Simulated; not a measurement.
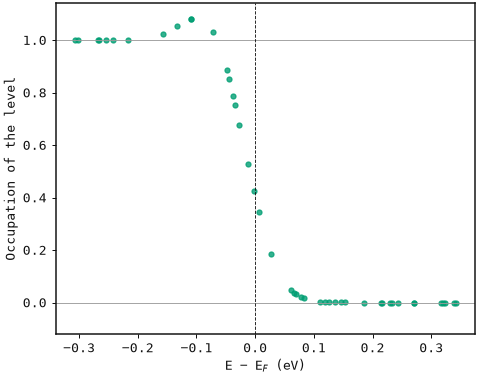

Occupations of the one-electron levels of the k mesh against their energy, from a run on SiAg2O2, space group C2/m (No. 12), 5 atoms in the cell, with the program.

Name the smearing function and its width.

Answer. cold (Marzari-Vanderbilt) smearing with a width of 0.071 eV. The occupations overshoot 1 below the Fermi level (up to 1.08) but never turn negative, and they are not symmetric about it.

The run behind this (5 atoms in its input) needed 4.4 s on one thread of Arm Neoverse V1. The host was shared, and the program was a development build.
